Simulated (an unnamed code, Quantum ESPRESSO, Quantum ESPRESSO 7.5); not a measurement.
## Hf(0001), 4 layers, one monolayer of Mg on hcp sites: vacuum level and surface dipole

Aim: the work function of each face of Hf(0001), 4 layers, one monolayer of Mg on hcp sites, and how it moves with functional, pseudopotentials and boundary condition.

Main program and level: Quantum ESPRESSO 7.5; plane-wave DFT, PBE, GBRV ultrasoft pseudopotentials (geometry and cross-check by the unnamed code with PAW datasets; geometry under PBE).

## 1. Set-up

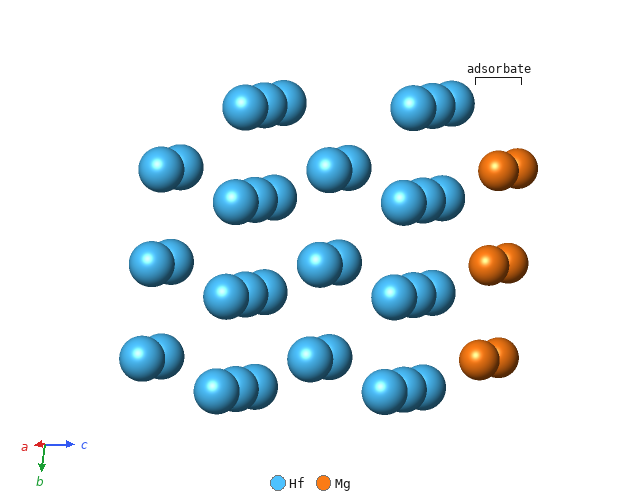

The starting structure, seen from the side, with the c axis across the page (hafnium blue, magnesium orange). 2×3×1 cells are drawn. Some periodic images of atoms are drawn too.

The cell holds 5 atoms: 4 Hf and 1 Mg. Its edges and angles: a = 3.200 Å, b = 3.200 Å, c = 26.594 Å, α = 90.0°, β = 90.0°, γ = 60.0°. It derives from Hf. Vacuum lies along c.

Coordinates:

```cif
data_structure
_symmetry_space_group_name_H-M 'P 1'
_symmetry_Int_Tables_number 1
_cell_length_a 3.2000
_cell_length_b 3.2000
_cell_length_c 26.5936
_cell_angle_alpha 90.000
_cell_angle_beta 90.000
_cell_angle_gamma 60.000
_cell_volume 235.83
loop_
_atom_site_label
_atom_site_type_symbol
_atom_site_fract_x
_atom_site_fract_y
_atom_site_fract_z
_atom_site_occupancy
Hf1 Hf 0.66667 0.66667 0.31211 1
Hf2 Hf 0.00000 0.00000 0.40729 1
Hf3 Hf 0.66667 0.66667 0.50247 1
Hf4 Hf 0.00000 0.00000 0.59765 1
Mg5 Mg 0.66667 0.66667 0.69405 1
```

## 2. Geometry from the unnamed code

The geometry comes first, from a plane-wave PAW code, so that the later runs on this slab share one structure.

input.yaml reads:

```yaml
crystal:
  lattice:
    - [3.2, 0.0, 0.0]
    - [1.6, 2.7712812921, 0.0]
    - [0.0, 0.0, 26.5936]
  atoms:
    - { symbol: Hf, position: [0.6666666667, 0.6666666667, 0.3121051682] }
    - { symbol: Hf, position: [0.0, 0.0, 0.4072859635] }
    - { symbol: Hf, position: [0.6666666667, 0.6666666667, 0.5024667589] }
    - { symbol: Hf, position: [0.0, 0.0, 0.5976475543] }
    - { symbol: Mg, position: [0.6666666667, 0.6666666667, 0.6940483139] }
kpoints:
  mp_grid: { grid: [12, 12, 1] }
hamiltonian:
  xc: pbe
scf:
  occupations: { method: fermi_dirac, width: 0.1 }
  convergence: { dr2_threshold: 1.0e-08 }
efield:
  axis: 3
  dipole_correction: true
  ramp_position: 0.97
  ramp_width: 0.04
relax:
  f_tol: 0.01
  constraints: [{ sites: [0, 1] }]
output:
  write_potential: true
  write_density: true
  volumetric_format: npy
```

The run is started by

```
$ dft run input.yaml --threads 4 --pin off --max-ram 8192MiB --backend cpu --events-out ev --progress --plain --runs-dir out
```

Numbers of over 12 decimals in the logs are rounded to 6 here.

Output:

```text
Engine: dft, aarch64-unknown-linux-gnu
Pseudopotentials: kind: paw
Pseudopotential: Hf, paw, valence charge 26, recommended cutoff 420 eV (normal), Hf.paw
Pseudopotential: Mg, paw, valence charge 10, recommended cutoff 420 eV (normal), Mg.paw
Functional definition: PBE
  parameter kappa = 0.804
  parameter beta = 0.066725
  exchange = pbe_x(kappa = kappa, mu = beta*pi^2/3)
  correlation = pbe_c(beta = beta)
Crystal: 5 atoms, lattice volume = 235.835 Å³
Basis set: ecut = 420 eV, 4685 PW (Γ), exchange–correlation on 48×48×360 points (8 copies of the dense FFT grid, shifted against one another)
Bands: 69, of which v1, the nominal top of the filled ones, is band 57 counted from 1 (56 counted from 0)
Symmetry: 6 space group operations
Space group: P3m1 (ITA 156), of the structure as read, at distance tolerance 6.2e-5 Å
k-points: 19 of 144 (time reversal used)
Non-local potential: Hf, projectors of the file, l = 0: 3, l = 1: 2, l = 2: 2, l = 3: 3
Non-local potential: Mg, projectors of the file, l = 0: 3, l = 1: 2, l = 2: 1
PAW form: soft (Blöchl's): semilocal exchange-correlation on the pseudo side does not see the compensation charge
PAW one-centre angular grid: Hf, 590 points (default); XC on 64 Gauss nodes
PAW one-centre angular grid: Mg, 110 points (default); XC on 64 Gauss nodes
Initial density: superposition of atomic densities (neutral atoms: chi_scale 0, normalization atom), corrected by the library's trained network
Initial wavefunctions: pseudopotential atomic-orbital guess
Functional: x = pbe(κ = 0.804, μ = 0.219515), c = pbe(β = 0.066725)
SCF iter   1: F=—  HF=-64807.987499 eV  |F-HF|=—  |Δ(HF+E_count)|=         —  Δρ=1.03e-2  dr2=1.24e1  ethr=1.77e-3  p=-0.006 e·Å  D=-4.56e-3 V/Å  ΔV_dip=0.12 eV  dr2_dipole=3.63e0  V_vac-E_F(+/−)=4.52/4.40 eV  ⟨swp⟩=6.2  Hψ=5316  notcnv=0  defer=1
efield: sawtooth ramp at fractional position 0.9700 (set: `efield.ramp_position`, or a place that a band, a saddle search or an elastic batch's reference lends), width 0.0400; the density the first Hamiltonian is built on has a dipole p = -0.006 e·Å; the dipole correction subtracts the counter field D = -4.56e-3 V/Å, which shifts the + side's vacuum level by +0.12 eV against the − side's; the planar-averaged density in the ramp window peaks in size at 6.4e-5 e/Å³
preconditioner: auto → LDOS  [metal: Δε(μ)=0.024 eV  Ē_g=16.917 eV  σ=0.100 eV  W_gap=0.06  n_scr=62 (ndim 8)  ℏωp=23.9 eV  f_vac=0.486  D(μ)=6.89/eV (n_scr^D=36)  β→1.0]
SCF iter   2: F=—  HF=-64807.754658 eV  |F-HF|=—  |Δ(HF+E_count)|=   2.33e-1  Δρ=3.48e-3  dr2=4.51e-1  ethr=1.77e-3  p=0.011 e·Å  D=8.65e-3 V/Å  ΔV_dip=-0.23 eV  dr2_dipole=1.62e-1  V_vac-E_F(+/−)=4.14/4.37 eV  ⟨swp⟩=2.6  Hψ=1694  notcnv=0  defer=9
SCF iter   3: F=—  HF=-64807.746163 eV  |F-HF|=—  |Δ(HF+E_count)|=   8.50e-3  Δρ=1.51e-3  dr2=2.72e-2  ethr=3.95e-4  p=0.014 e·Å  D=1.06e-2 V/Å  ΔV_dip=-0.28 eV  dr2_dipole=1.65e-3  V_vac-E_F(+/−)=4.09/4.37 eV  ⟨swp⟩=2.1  Hψ=1510  notcnv=0  defer=9
SCF iter   4: F=—  HF=-64807.745222 eV  |F-HF|=—  |Δ(HF+E_count)|=   9.41e-4  Δρ=4.44e-4  dr2=2.49e-3  ethr=2.38e-5  p=0.015 e·Å  D=1.12e-2 V/Å  ΔV_dip=-0.30 eV  dr2_dipole=4.13e-4  V_vac-E_F(+/−)=4.07/4.36 eV  ⟨swp⟩=2.2  Hψ=1918  notcnv=0  defer=9
SCF iter   5: F=—  HF=-64807.745145 eV  |F-HF|=—  |Δ(HF+E_count)|=   7.75e-5  Δρ=2.03e-4  dr2=5.27e-4  ethr=2.18e-6  p=0.016 e·Å  D=1.21e-2 V/Å  ΔV_dip=-0.32 eV  dr2_dipole=3.18e-6  V_vac-E_F(+/−)=4.05/4.37 eV  ⟨swp⟩=2.1  Hψ=2053  notcnv=0  defer=9
SCF iter   6: F=—  HF=-64807.745100 eV  |F-HF|=—  |Δ(HF+E_count)|=   4.45e-5  Δρ=7.78e-5  dr2=7.12e-5  ethr=4.62e-7  p=0.016 e·Å  D=1.23e-2 V/Å  ΔV_dip=-0.33 eV  dr2_dipole=2.05e-5  V_vac-E_F(+/−)=4.04/4.37 eV  ⟨swp⟩=2.0  Hψ=1907  notcnv=0  defer=9
SCF iter   7: F=—  HF=-64807.745134 eV  |F-HF|=—  |Δ(HF+E_count)|=   3.32e-5  Δρ=2.74e-5  dr2=3.41e-6  ethr=6.24e-8  p=0.016 e·Å  D=1.25e-2 V/Å  ΔV_dip=-0.33 eV  dr2_dipole=5.90e-7  V_vac-E_F(+/−)=4.03/4.37 eV  ⟨swp⟩=2.1  Hψ=1846  notcnv=0  defer=9
SCF iter   8: F=—  HF=-64807.744998 eV  |F-HF|=—  |Δ(HF+E_count)|=   1.35e-4  Δρ=1.17e-5  dr2=1.12e-6  ethr=2.99e-9  p=0.016 e·Å  D=1.26e-2 V/Å  ΔV_dip=-0.34 eV  dr2_dipole=6.92e-7  V_vac-E_F(+/−)=4.03/4.37 eV  ⟨swp⟩=2.1  Hψ=2466  notcnv=0  defer=9
SCF iter   9: F=—  HF=-64807.744998 eV  |F-HF|=—  |Δ(HF+E_count)|=   1.34e-7  Δρ=4.49e-6  dr2=7.02e-8  ethr=9.81e-10  p=0.016 e·Å  D=1.26e-2 V/Å  ΔV_dip=-0.34 eV  dr2_dipole=6.40e-9  V_vac-E_F(+/−)=4.03/4.37 eV  ⟨swp⟩=2.3  Hψ=2390  notcnv=0  defer=9
SCF iter  10: F=—  HF=-64807.744998 eV  |F-HF|=—  |Δ(HF+E_count)|=   1.07e-7  Δρ=1.76e-6  dr2=1.05e-8  ethr=8.77e-12  p=0.016 e·Å  D=1.26e-2 V/Å  ΔV_dip=-0.34 eV  dr2_dipole=4.98e-10  V_vac-E_F(+/−)=4.03/4.37 eV  ⟨swp⟩=10.5  Hψ=10568  notcnv=0
SCF iter  11: F=-64807.744998 eV  HF=-64807.744998 eV  |F-HF|=1.31e-10  |Δ(HF+E_count)|=   3.84e-8  Δρ=7.53e-7  dr2=3.02e-9  ethr=8.77e-12  p=0.016 e·Å  D=1.26e-2 V/Å  ΔV_dip=-0.34 eV  dr2_dipole=2.88e-10  V_vac-E_F(+/−)=4.03/4.37 eV  ⟨swp⟩=8.9  Hψ=9137  notcnv=0
SCF 1 converged in 11 iterations: F = -64807.744998 eV  dr2 = 3.02e-9
  greatest PAW one-centre occupation: 1.000 electrons in one spin orbital (limit 2), on the Mg atom at site 4 (counted from 0), in its partial waves of l = 0
relax step   1: F+E_penalty+E_count = -64807.74499842 eV  Δ(F+E_penalty+E_count) = +0.000e0 eV  max|allowed force component| = 4.420e-1 eV/Å  Δτ_max = 0.0000 Å  (11 SCF iters, accepted)
Initial density: handed on by an earlier stage of this run
Initial wavefunctions: those handed on with the density
iter 1 solved again at ethr=1.15e-3 eV; its pass at ethr=3.10e-3 eV (dr2=1.31e0 eV) is discarded
SCF iter   1: F=—  HF=-64807.827306 eV  |F-HF|=—  |Δ(HF+E_count)|=         —  Δρ=6.30e-3  dr2=1.42e0  ethr=1.15e-3  p=0.016 e·Å  D=1.26e-2 V/Å  ΔV_dip=-0.34 eV  dr2_dipole=3.02e-1  V_vac-E_F(+/−)=4.03/4.36 eV  ⟨swp⟩=1.0  Hψ=4090  notcnv=0  defer=7
efield: sawtooth ramp at fractional position 0.9700 (set: `efield.ramp_position`, or a place that a band, a saddle search or an elastic batch's reference lends), width 0.0400; the density the first Hamiltonian is built on has a dipole p = 0.016 e·Å; the dipole correction subtracts the counter field D = 1.26e-2 V/Å, which shifts the + side's vacuum level by -0.34 eV against the − side's; the planar-averaged density in the ramp window peaks in size at 1.3e-6 e/Å³
preconditioner: auto → LDOS  [metal: Δε(μ)=0.037 eV  Ē_g=16.813 eV  σ=0.100 eV  W_gap=0.09  n_scr=62 (ndim 8)  ℏωp=23.9 eV  f_vac=0.484  D(μ)=6.40/eV (n_scr^D=18)  β→1.0]
[...]
SCF iter   5: F=—  HF=-64807.772863 eV  |F-HF|=—  |Δ(HF+E_count)|=   3.40e-7  Δρ=8.59e-5  dr2=1.14e-4  ethr=5.24e-7  p=0.013 e·Å  D=1.02e-2 V/Å  ΔV_dip=-0.27 eV  dr2_dipole=4.34e-6  V_vac-E_F(+/−)=4.10/4.37 eV  ⟨swp⟩=2.0  Hψ=1558  notcnv=0  defer=7
SCF iter   6: F=—  HF=-64807.772839 eV  |F-HF|=—  |Δ(HF+E_count)|=   2.46e-5  Δρ=3.18e-5  dr2=8.91e-6  ethr=9.98e-8  p=0.013 e·Å  D=1.01e-2 V/Å  ΔV_dip=-0.27 eV  dr2_dipole=4.03e-6  V_vac-E_F(+/−)=4.10/4.37 eV  ⟨swp⟩=2.0  Hψ=2301  notcnv=0  defer=7
SCF iter   7: F=—  HF=-64807.772732 eV  |F-HF|=—  |Δ(HF+E_count)|=   1.06e-4  Δρ=1.19e-5  dr2=9.21e-7  ethr=7.81e-9  p=0.013 e·Å  D=1.02e-2 V/Å  ΔV_dip=-0.27 eV  dr2_dipole=2.09e-7  V_vac-E_F(+/−)=4.10/4.37 eV  ⟨swp⟩=2.0  Hψ=2273  notcnv=0  defer=7
SCF iter   8: F=—  HF=-64807.772732 eV  |F-HF|=—  |Δ(HF+E_count)|=   1.11e-7  Δρ=4.46e-6  dr2=8.07e-8  ethr=8.08e-10  p=0.013 e·Å  D=1.02e-2 V/Å  ΔV_dip=-0.27 eV  dr2_dipole=1.93e-8  V_vac-E_F(+/−)=4.10/4.37 eV  ⟨swp⟩=2.0  Hψ=1750  notcnv=0  defer=7
SCF iter   9: F=—  HF=-64807.772732 eV  |F-HF|=—  |Δ(HF+E_count)|=   7.41e-8  Δρ=1.87e-6  dr2=1.21e-8  ethr=8.77e-12  p=0.013 e·Å  D=1.02e-2 V/Å  ΔV_dip=-0.27 eV  dr2_dipole=1.69e-12  V_vac-E_F(+/−)=4.10/4.37 eV  ⟨swp⟩=11.5  Hψ=10848  notcnv=0
SCF iter  10: F=-64807.772732 eV  HF=-64807.772732 eV  |F-HF|=1.59e-9  |Δ(HF+E_count)|=   2.42e-8  Δρ=7.65e-7  dr2=2.46e-9  ethr=8.77e-12  p=0.013 e·Å  D=1.02e-2 V/Å  ΔV_dip=-0.27 eV  dr2_dipole=1.99e-12  V_vac-E_F(+/−)=4.10/4.37 eV  ⟨swp⟩=9.6  Hψ=9106  notcnv=0
SCF 3 converged in 10 iterations: F = -64807.772732 eV  dr2 = 2.46e-9
relax step   3: F+E_penalty+E_count = -64807.77273234 eV  Δ(F+E_penalty+E_count) = -1.938e-2 eV  max|allowed force component| = 3.702e-2 eV/Å  Δτ_max = 0.0555 Å  (10 SCF iters, accepted)
SCF iter   1: F=—  HF=-64807.773136 eV  |F-HF|=—  |Δ(HF+E_count)|=         —  Δρ=2.61e-4  dr2=4.14e-3  ethr=1.21e-4  p=0.013 e·Å  D=1.02e-2 V/Å  ΔV_dip=-0.27 eV  dr2_dipole=7.93e-4  V_vac-E_F(+/−)=4.10/4.38 eV  ⟨swp⟩=2.5  Hψ=1991  notcnv=0  defer=7
efield: sawtooth ramp at fractional position 0.9700 (set: `efield.ramp_position`, or a place that a band, a saddle search or an elastic batch's reference lends), width 0.0400; the density the first Hamiltonian is built on has a dipole p = 0.013 e·Å; the dipole correction subtracts the counter field D = 1.02e-2 V/Å, which shifts the + side's vacuum level by -0.27 eV against the − side's; the planar-averaged density in the ramp window peaks in size at 1.9e-6 e/Å³
preconditioner: auto → LDOS  [metal: Δε(μ)=0.045 eV  Ē_g=16.815 eV  σ=0.100 eV  W_gap=0.11  n_scr=62 (ndim 8)  ℏωp=23.9 eV  f_vac=0.483  D(μ)=6.59/eV (n_scr^D=18)  β→1.0]
SCF iter   2: F=—  HF=-64807.773062 eV  |F-HF|=—  |Δ(HF+E_count)|=   7.35e-5  Δρ=1.04e-4  dr2=7.30e-5  ethr=3.63e-6  p=0.013 e·Å  D=1.03e-2 V/Å  ΔV_dip=-0.27 eV  dr2_dipole=8.99e-8  V_vac-E_F(+/−)=4.10/4.37 eV  ⟨swp⟩=1.7  Hψ=1541  notcnv=0  defer=7
SCF iter   3: F=—  HF=-64807.773075 eV  |F-HF|=—  |Δ(HF+E_count)|=   1.25e-5  Δρ=8.17e-5  dr2=6.20e-5  ethr=6.40e-8  p=0.013 e·Å  D=1.03e-2 V/Å  ΔV_dip=-0.27 eV  dr2_dipole=2.62e-6  V_vac-E_F(+/−)=4.10/4.37 eV  ⟨swp⟩=2.3  Hψ=2263  notcnv=0  defer=7
SCF iter   4: F=—  HF=-64807.773062 eV  |F-HF|=—  |Δ(HF+E_count)|=   1.31e-5  Δρ=1.85e-5  dr2=3.04e-6  ethr=5.44e-8  p=0.013 e·Å  D=1.03e-2 V/Å  ΔV_dip=-0.27 eV  dr2_dipole=3.02e-7  V_vac-E_F(+/−)=4.10/4.37 eV  ⟨swp⟩=2.0  Hψ=2138  notcnv=0  defer=7
SCF iter   5: F=—  HF=-64807.772925 eV  |F-HF|=—  |Δ(HF+E_count)|=   1.37e-4  Δρ=6.48e-6  dr2=8.37e-7  ethr=2.67e-9  p=0.013 e·Å  D=1.03e-2 V/Å  ΔV_dip=-0.27 eV  dr2_dipole=3.12e-7  V_vac-E_F(+/−)=4.10/4.37 eV  ⟨swp⟩=2.0  Hψ=2050  notcnv=0  defer=7
SCF iter   6: F=—  HF=-64807.772925 eV  |F-HF|=—  |Δ(HF+E_count)|=   8.58e-8  Δρ=2.93e-6  dr2=9.63e-8  ethr=7.35e-10  p=0.013 e·Å  D=1.03e-2 V/Å  ΔV_dip=-0.27 eV  dr2_dipole=2.61e-8  V_vac-E_F(+/−)=4.10/4.37 eV  ⟨swp⟩=2.0  Hψ=1627  notcnv=0  defer=7
SCF iter   7: F=-64807.772925 eV  HF=-64807.772925 eV  |F-HF|=3.35e-9  |Δ(HF+E_count)|=   1.08e-8  Δρ=9.65e-7  dr2=3.46e-9  ethr=8.77e-12  p=0.013 e·Å  D=1.03e-2 V/Å  ΔV_dip=-0.27 eV  dr2_dipole=1.87e-10  V_vac-E_F(+/−)=4.10/4.37 eV  ⟨swp⟩=8.9  Hψ=10791  notcnv=0
SCF 4 converged in 7 iterations: F = -64807.772925 eV  dr2 = 3.46e-9
relax step   4: F+E_penalty+E_count = -64807.77292470 eV  Δ(F+E_penalty+E_count) = -1.924e-4 eV  max|allowed force component| = 4.183e-3 eV/Å  Δτ_max = 0.0129 Å  (7 SCF iters, accepted)
NSCF: frozen V_eff on 19 k-points
the band table was solved once a step of the walk had ended and its energy, with any forces and stress, was formed, with the checks that follow a solve (5404 applications of the Hamiltonian). They found nothing against the state; the energy, forces and stress were not computed again (output.eigenvalues in the input reference)
WARN: The output density's exchange-correlation potential varies sharply where the density is thin. Do not read a vacuum level from v_tot or v_xc, or from such a field of the output density. On a cell that repeats whose density bears no net charge and no dipole along the vacuum's axis use v_es (v_loc + v_h of the components); under efield.dipole_correction with no amplitude use v_es + v_field, which holds any externa [...]
SCF converged after 7 iterations
Free energy (F): -64807.772925 eV
Harris-Foulkes:  -64807.772925 eV  (|F-HF|=3.35e-9)
Internal energy: -64807.560058 eV  (E = F + TS)
E sigma→0 (E₀):  -64807.666491 eV
Entropy (-TS):   -0.212867 eV (-42.573 meV/atom)
Fermi energy:    5.956921 eV
Dipole field:    D = 0.010301 V/Å  (p = 0.013425 e·Å, saw-weighted, corrected)
Work function:   Φ+ = 4.0997 eV   Φ− = 4.3736 eV
Levels:          The Fermi level and band energies are counted from a zero that moves with the ramp; work functions are not
--- Per-component energies (eV) ---
  E_band       = -1660.426789
  E_kinetic    = 1766.852990
  E_local      = -215465.051761  (includes V_loc(G=0)·N_el)
  E_nonlocal   = -4882.067599
  E_hartree    = 106177.953216
  E_xc         = -1226.009044
  E_vxc        = -1097.554029  (∫ρ·V_xc dr)
  E_paw        = -28002.886067  (= ΣΔE_a)
  E_vpaw       = 5661.088534  (= ΣTr[D̂ρ^β])
  E_aug_tail   = -0.000009  (compensation charges beyond the density's cutoff)
  E_efield     = 0.000069  (sawtooth field / dipole correction)
  E_vefield    = 0.406714  (∫n·V_field dr)
  E_ewald      = 76823.648147
  E_smearing   = -0.212867  (= −TS)
  E_closure    = 0.000000  (closes the sum)
  Σ components = -64807.772925   (vs F -64807.772925, Δ=0.00e0)
--- Forces (eV/Å), atoms counted from 1 ---
  atom   1  Hf     0.00000000    -0.00000000     0.63562734
  atom   2  Hf    -0.00000000     0.00000000    -0.63526501
  atom   3  Hf     0.00000000    -0.00000000     0.00276021
  atom   4  Hf    -0.00000000     0.00000000    -0.00418273
  atom   5  Mg    -0.00000000    -0.00000000     0.00105356
  max |Σ_I F_I| component: 6.64e-6 eV/Å
--- Band table (eV; the first three rows and the last of 19) ---
  k-point 0: bands = [... 53 lower, 5.5289, 5.8672, 6.2884, 6.6119, 7.1142, 7.1142, 7.1343, 7.1343, ... 8 higher]
  k-point 1: bands = [... 53 lower, 5.5559, 5.7974, 6.1174, 6.5263, 6.7964, 6.9073, 7.2065, 7.2666, ... 8 higher]
  k-point 2: bands = [... 53 lower, 5.3983, 5.5689, 5.7945, 6.1949, 6.3728, 6.5586, 6.9894, 7.2001, ... 8 higher]
  k-point 18: bands = [... 53 lower, 4.6473, 4.9184, 5.3192, 5.3970, 5.8951, 6.0965, 6.1266, 6.3602, ... 8 higher]
--- Relaxed structure (4 steps of the walk, 4 accepted, 0 SCFs on fresh bases) ---
  F+E_penalty+E_count = -64807.77292470 eV   max|allowed force component| = 4.183e-3 eV/Å
  atoms:
    - { symbol: Hf, position: [0.666667, 0.666667, 0.3121051682] }
    - { symbol: Hf, position: [-2.2204460493795594e-17, -2.22044604937956e-17, 0.4072859635] }
    - { symbol: Hf, position: [0.666667, 0.666667, 0.505723] }
    - { symbol: Hf, position: [-2.2161391104376593e-17, -2.22044604937956e-17, 0.597788] }
    - { symbol: Mg, position: [0.666667, 0.666667, 0.698033] }
```

Wall time 29 s (4 threads of Arm Neoverse V2, shared host); peak memory 0.74 GiB; 1.9 min of CPU time.

Step by step:

```tsv
step	energy less that of the first step (eV)	largest force component (eV/Å)
1	0.0000	0.4420
2	-0.0084	0.5161
3	-0.0277	0.0370
4	-0.0279	0.0042
```

Forces are held to the 6 operations that the run works with; a distortion that breaks them can't arise in this run.

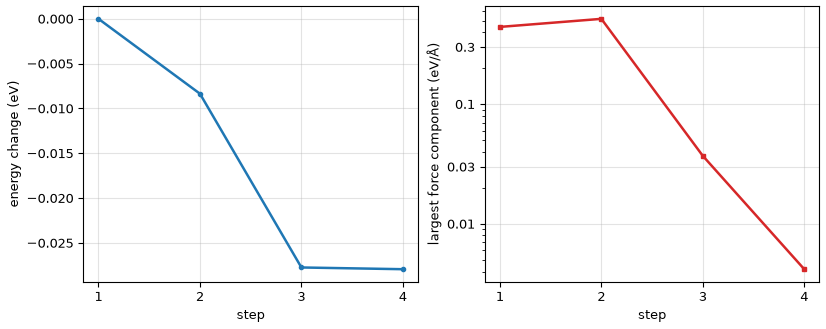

Energy and largest force along the relaxation.

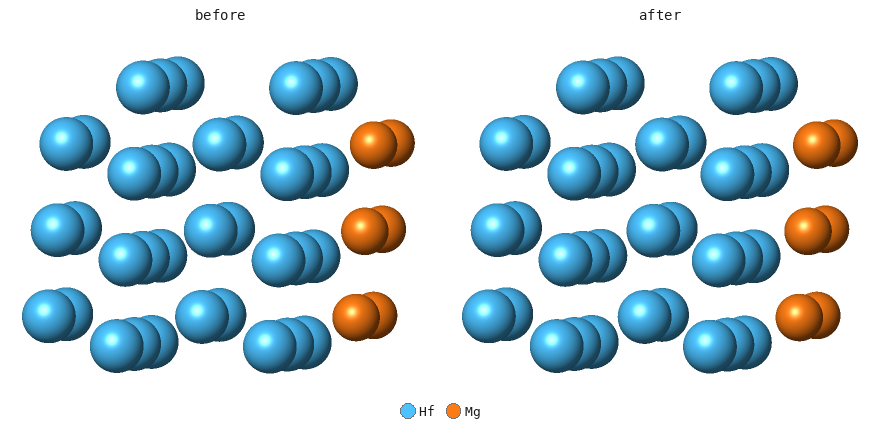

The structure before and after the relaxation, drawn at the same scale.

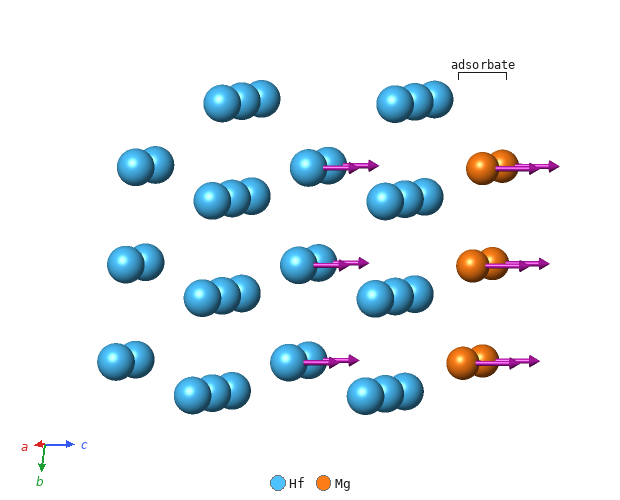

Displacements in the relaxation, exaggerated; the longest in the cell stands for 0.11 Å. 2×3×1 cells are drawn. Some periodic images of atoms are drawn too.

The atoms that moved most (Å):

```tsv
atom	dx	dy	dz	length
Mg5	0.000	0.000	0.106	0.106
Hf3	0.000	0.000	0.087	0.087
```

The relaxed structure:

```xyz
5
Lattice="3.2000 0.0000 0.0000 1.6000 2.7713 0.0000 0.0000 0.0000 26.5936" Properties=species:S:1:pos:R:3
Hf    3.2000    1.8475    8.3000
Hf    0.0000    0.0000   10.8312
Hf    3.2000    1.8475   13.4490
Hf    0.0000    0.0000   15.8973
Mg    3.2000    1.8475   18.5632
```

The relaxation lowers the energy by 6 meV an atom. Held were the atoms numbered 1 and 2; the forces quoted are those on the free ones.

Numbers from this step:

| Quantity | Value |
| --- | --- |
| free energy | -64807.7729 eV |
| energy at zero smearing | -64807.6665 eV |
| smearing term TS | 0.2129 eV |
| Fermi energy | 5.957 eV |
| symmetry operations | 6 |
| work function of the upper face | 4.100 eV |
| work function of the lower face | 4.374 eV |
| dipole along the normal | 0.01342 e·Å |

[end of part 1 of 5]

[Logs are printed without paths, hosts, clocks, repeated set-up lines and the standing remarks that a program may print on its own settings, such as how far it seeks lower states.]

[Hosts, paths, dates, database ids (printed as entryN), source tags and the programs' standing remarks are cut or masked in the printed files.]

[Maps of the electrostatic potential energy from the unnamed code leave out the sawtooth potential of an applied field or a dipole correction, so their vacuum need not be flat; planar profiles and work functions include it.]
